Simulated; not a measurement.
# Calculations on C₂H₅NSi

**1. Relaxation**

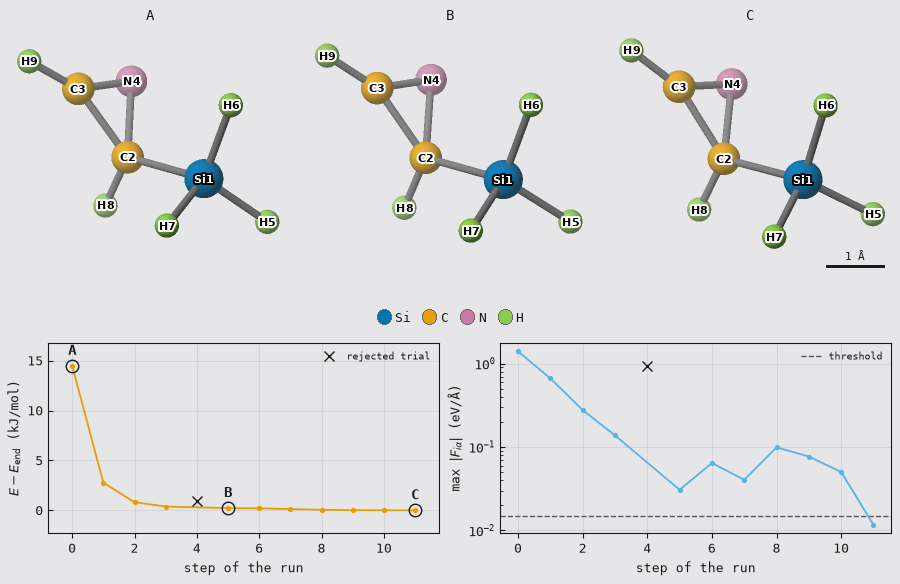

Frames of a relaxation of C₂H₅NSi, marked on the history of the run. A ball-and-stick model, seen from a free direction.

The run was meant to prepare an end point of a later path (torsion) calculation, from a guessed geometry; whether the relaxed structure still is that end point isn't judged here.

Level of theory: RKS PBE-D4/def2-SVP.

Input file:
```yaml
crystal:
  periodic: [false, false, false]
  atoms:
    - { symbol: Si, position_ang: [-0.52878, 1.17008, 0.19527] }
    - { symbol: C, position_ang: [0.1354, -0.42277, -0.57054] }
    - { symbol: C, position_ang: [0.77732, -1.46308, 0.21796] }
    - { symbol: "N", position_ang: [-0.39364, -1.76515, -0.08055] }
    - { symbol: H, position_ang: [-1.66363, 1.6495, -0.58972] }
    - { symbol: H, position_ang: [-0.91641, 0.89079, 1.57648] }
    - { symbol: H, position_ang: [0.5589, 2.15306, 0.16233] }
    - { symbol: H, position_ang: [0.37871, -0.4127, -1.63214] }
    - { symbol: H, position_ang: [1.65213, -1.79973, 0.7209] }
basis:
  gaussian: { orbitals: def2-SVP }
hamiltonian:
  xc: pbe
  dispersion: d4
relax:
  f_tol: 0.015
  max_steps: 40
output:
  orbitals: {}
```

Launched with:
```bash
dft run input.yaml --threads 1 --pin off --max-ram 2048MiB --backend cpu --events-out ev --progress --plain --runs-dir out
```

### Describe the path.

H7 moves most after the best rigid fit: 0.23 Å. Largest moves by element: H 0.23 Å, N 0.10 Å, C 0.09 Å, Si 0.02 Å. Near-neighbour distances that change, for instance: C2–N4 1.524 → 1.583 Å, Si1–H5 1.461 → 1.505 Å, Si1–H6 1.462 → 1.504 Å, Si1–H7 1.466 → 1.507 Å. Bond angles that change, for instance: N4–C3–H9 144.1° → 139.0°, C2–Si1–H7 107.2° → 110.0°, C2–C3–H9 147.7° → 150.4°. After 10 accepted moves (11 points after the start) the energy has fallen by 14.5 kJ/mol. The largest force component goes from 1.4 to 0.012 eV/Å. The line search rejected the trial step at point 4 of the run, counted from 0. Cost: 32 s on 1 thread of Arm Neoverse V1, on a shared host, peak memory 0.15 GiB. From step 0 to 5: H atoms move most (0.12 Å), energy −14.3 kJ/mol. From step 5 to 11: H5 moves most (0.14 Å), energy −0.22 kJ/mol.

```
step  E − E(0), kJ/mol  largest force component, eV/Å      note
   0              0.00                         1.3999          
   1            -11.70                         0.6649          
   2            -13.66                         0.2773          
   3            -14.09                         0.1378          
   4            -13.52                         0.9293  rejected
   5            -14.25                         0.0307          
   6            -14.27                         0.0643          
   7            -14.35                         0.0405          
   8            -14.42                         0.0991          
   9            -14.46                         0.0769          
  10            -14.47                         0.0502          
  11            -14.48                         0.0117
```

**2. Relaxation**

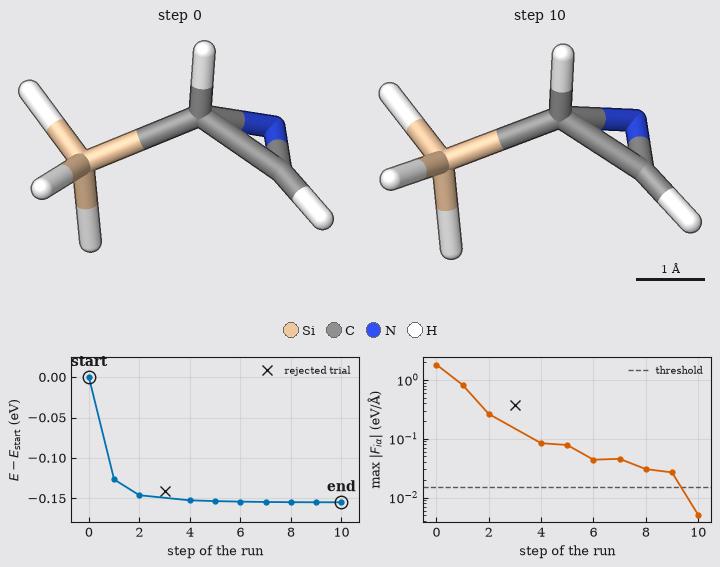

First and last geometry of a relaxation of C2H5NSi, with the history of the run. Style: stick. Shown face on.

The run was meant to prepare an end point of a later path (torsion) calculation, from a guessed geometry; whether the relaxed structure still is that end point isn't judged here.

The calculation used RKS PBE-D4/def2-SVP.

The input:
```yaml
crystal:
  periodic: [false, false, false]
  atoms:
    - { symbol: Si, position_ang: [-0.52878, 1.17008, 0.19527] }
    - { symbol: C, position_ang: [0.1354, -0.42277, -0.57054] }
    - { symbol: C, position_ang: [-0.71357, -1.35999, -1.2895] }
    - { symbol: "N", position_ang: [-0.0351, -0.66114, -2.06589] }
    - { symbol: H, position_ang: [-1.66363, 1.6495, -0.58972] }
    - { symbol: H, position_ang: [-0.91641, 0.89079, 1.57648] }
    - { symbol: H, position_ang: [0.5589, 2.15306, 0.16233] }
    - { symbol: H, position_ang: [1.0608, -0.83232, -0.16779] }
    - { symbol: H, position_ang: [-1.43208, -2.14287, -1.24029] }
basis:
  gaussian: { orbitals: def2-SVP }
hamiltonian:
  xc: pbe
  dispersion: d4
relax:
  f_tol: 0.015
  max_steps: 40
```

Launched with:
```bash
dft run input.yaml --threads 1 --pin off --max-ram 2048MiB --backend cpu --events-out ev --progress --plain --runs-dir out
```

Question: What do the curves and the structures tell?

Answer: It converged. Over 9 accepted moves (10 points after the start) the energy falls by 0.155 eV. Largest force component: 1.8 eV/Å at the start, 0.0051 eV/Å at the end. The line search rejected the trial step at point 3 of the run, counted from 0. The atom that moves furthest after the best rigid fit is H6 (0.21 Å). Largest moves by element: H 0.21 Å, N 0.10 Å, C 0.08 Å, Si 0.03 Å. Near-neighbour distances that change, for instance: C2–N4 1.524 → 1.583 Å, Si1–H6 1.462 → 1.507 Å, Si1–H5 1.461 → 1.504 Å, Si1–H7 1.466 → 1.505 Å. Among the angles between lasting bonds that change: N4–C3–H9 144.1° → 139.0°, C2–Si1–H7 107.2° → 110.8°, C2–C3–H9 147.7° → 150.5°. Cost: 30 s on 1 thread of Arm Neoverse V1, with other jobs on the host, peak memory 0.15 GiB.

```csv
step,"E − E(0), eV","largest force component, eV/Å",note
0,0.0000,1.8255,
1,-0.1266,0.8253,
2,-0.1461,0.2640,
3,-0.1404,0.3757,rejected
4,-0.1524,0.0840,
5,-0.1534,0.0782,
6,-0.1540,0.0440,
7,-0.1545,0.0455,
8,-0.1547,0.0304,
9,-0.1548,0.0268,
10,-0.1549,0.0051,
```

**3. Path**

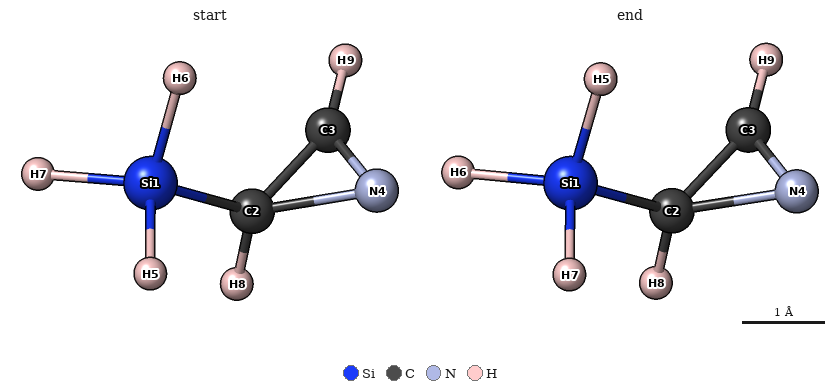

The two relaxed end points of a path for C2H5NSi. Style: ball-and-stick. Shown from a free direction.

Method: RKS PBE-D4/def2-SVP.

Input
```yaml
crystal:
  periodic: [false, false, false]
  atoms:
    - { symbol: Si, position_ang: [-0.510761, 1.178928, 0.183416] }
    - { symbol: C, position_ang: [0.216259, -0.396024, -0.5698] }
    - { symbol: C, position_ang: [0.744936, -1.512405, 0.217559] }
    - { symbol: "N", position_ang: [-0.423483, -1.788154, -0.170405] }
    - { symbol: H, position_ang: [-1.791007, 1.561231, -0.510082] }
    - { symbol: H, position_ang: [-0.782946, 0.947028, 1.644757] }
    - { symbol: H, position_ang: [0.464016, 2.318838, 0.034362] }
    - { symbol: H, position_ang: [0.525662, -0.337974, -1.634372] }
    - { symbol: H, position_ang: [1.557323, -1.97147, 0.804555] }
basis:
  gaussian: { orbitals: def2-SVP }
hamiltonian:
  xc: pbe
  dispersion: d4
neb:
  order_check: false
  images: 5
  f_tol: 0.05
  max_iterations: 60
  initial_path: idpp
  final_atoms:
    - { symbol: Si, position_ang: [-0.49826678, 1.17968453, 0.21138778] }
    - { symbol: C, position_ang: [0.59782425, -0.26942688, -0.31213816] }
    - { symbol: C, position_ang: [0.33363175, -1.66682602, 0.03882987] }
    - { symbol: "N", position_ang: [-0.05402331, -1.44914729, -1.14203121] }
    - { symbol: H, position_ang: [-1.81865947, 0.64942648, 0.69937934] }
    - { symbol: H, position_ang: [0.16820871, 1.95378151, 1.31939708] }
    - { symbol: H, position_ang: [-0.73233493, 2.1177058, -0.94204459] }
    - { symbol: H, position_ang: [1.62957287, -0.01687398, -0.63400412] }
    - { symbol: H, position_ang: [0.3740459, -2.49832615, 0.761214] }
```

Run as
```bash
dft run input.yaml --threads 1 --pin off --max-ram 2048MiB --backend cpu --events-out ev --progress --plain --runs-dir out
```

### Predict the minimum-energy path and its barrier.

The two ends have the same energy, and the highest point, image 3, lies 0.73 kcal/mol above the start. The motion is a rotation about the Si1–C2 bond by about 120°. No bond forms or breaks between the ends. Among the angles between lasting bonds that change up to the highest image: C2–Si1–H6 109.2° → 111.2°. The band is converged. At the top, the vibrational analysis gives one imaginary mode (91i cm⁻¹), as a transition state must have.

Energies of the converged images:

```
image  path (Å)  E (kcal/mol)
    0      0.00          0.00
    1      0.62          0.18
    2      1.24          0.54
    3      1.86          0.73
    4      2.47          0.55
    5      3.09          0.19
    6      3.70          0.00
```

The geometry at the top of the path:

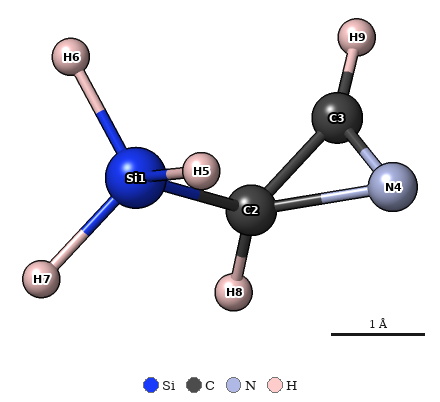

Cost: 62 s on 1 thread of Arm Neoverse V1 (shared host), peak memory 0.15 GiB.
